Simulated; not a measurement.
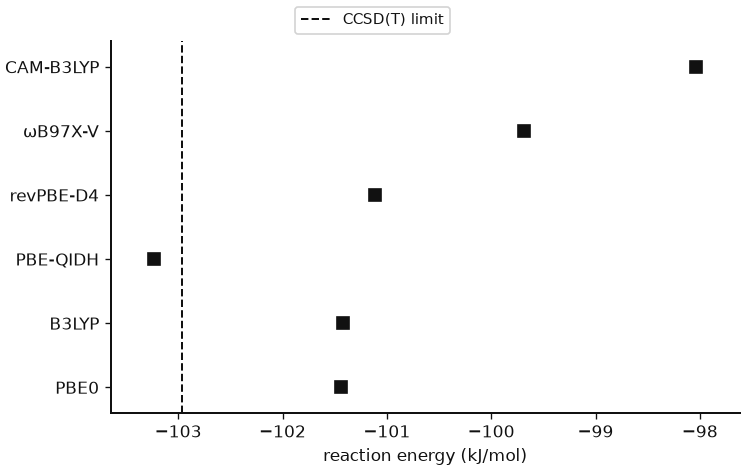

Electronic reaction energy of CH₇ClOSi₂ (C[Si](O)([SiH3])Cl) + HBr (Br) → Si₂H₄OBrCl (O[Si]([SiH3])(Cl)Br) + CH₄ (C) (SMILES in brackets) at several levels (functionals in def2-TZVPP unless a basis is named), isolated molecules at PBE0-D4 triple-zeta geometries, minima by their frequencies, no zero-point or thermal terms. The line is frozen-core CCSD(T) at the basis limit (MP2 extrapolated from triple and quadruple zeta, plus CCSD(T) less MP2 in a smaller set). PBE-QIDH holds a correlation term that converges slowly with the basis, so part of the distance to the limit is basis error. No dispersion term is added to CAM-B3LYP, PBE-QIDH, B3LYP and PBE0. The limit lies 6.1 kJ/mol from CCSD(T)/def2-TZVPP, so the line itself is uncertain by a part of that.

> What range do the values span, the line included?

From −103.2 kJ/mol (PBE-QIDH) to −98.0 kJ/mol (CAM-B3LYP).

> What do zero-point energy and temperature add?

Zero-point change 8.8 kJ/mol; at 298.15 K and 1 bar the CCSD(T) limit plus thermal terms gives an enthalpy of reaction of −94.2 and a free energy of −92.1 kJ/mol (harmonic PBE0-D4 modes, ideal gas).

Caveats: no scalar relativity up to krypton; outer-core shells are correlated without core-valence functions, which makes the correlated values less sure.
